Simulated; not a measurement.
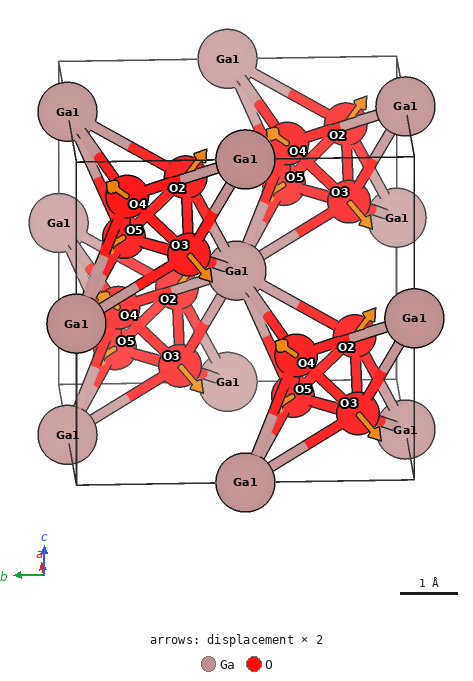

A relaxation of solid GaO4 (a generated structure, set up in F-43m) (coarse preliminary run). The starting structure is drawn; orange arrows show the displacements (the part carried along by the change of the cell is left out), 2 times their true length.

A ball-and-stick model of the conventional cell (4 times the calculation's cell), seen from a free direction. Lengths and directions refer to the drawn axes.

Level of theory: DFT PBE, scalar-relativistic, plane waves, PAW. (plane-wave cutoff 420 eV; k-point mesh 6 × 6 × 6; occupations gaussian; smearing width 0.1 eV; no spin polarisation; cell and atoms relaxed; force threshold 0.04 eV/Å; at most 70 steps)

Describe the change and its energy.

After 5 accepted moves (6 points after the start) the energy has fallen by 6.973 eV per cell of the calculation. The largest force component goes from 8.4 to 0.0015 eV/Å. The pressure goes from 57.21 to 0.02 GPa. At 1 point the geometry stayed and the basis and grid were re-selected for the new cell (energy shift of 8.8 meV per cell of the calculation at most each time). The largest moves relative to the cell, 0.35 Å, are those of O2, O3, O4 and O5. O2 goes along [1 −1 1]. Ga stays in place. The volume changes by −3.3 %, with a = b = c 6.013 → 5.946 Å (−1.1 %). Near-neighbour distances that change, for instance: O2–O3 1.554 → 2.114 Å, Ga1–O2 2.456 → 2.466 Å. The space group stays F-43m (No. 216).

Limits of the set-up: an odd number of electrons was run without spin polarisation, which fails if the electron would localise.

Time and hardware: the PBE cell relaxation behind this (5 atoms in its input) needed 14 s of wall time on one thread of Arm Neoverse V2, with a peak memory of 0.32 GiB. The command was `dft run input.yaml --threads 1 --pin off --max-ram 2560MiB --backend cpu --events-out ev --progress --plain --runs-dir out`. The host was shared, so the time is rough. The program was a development build.
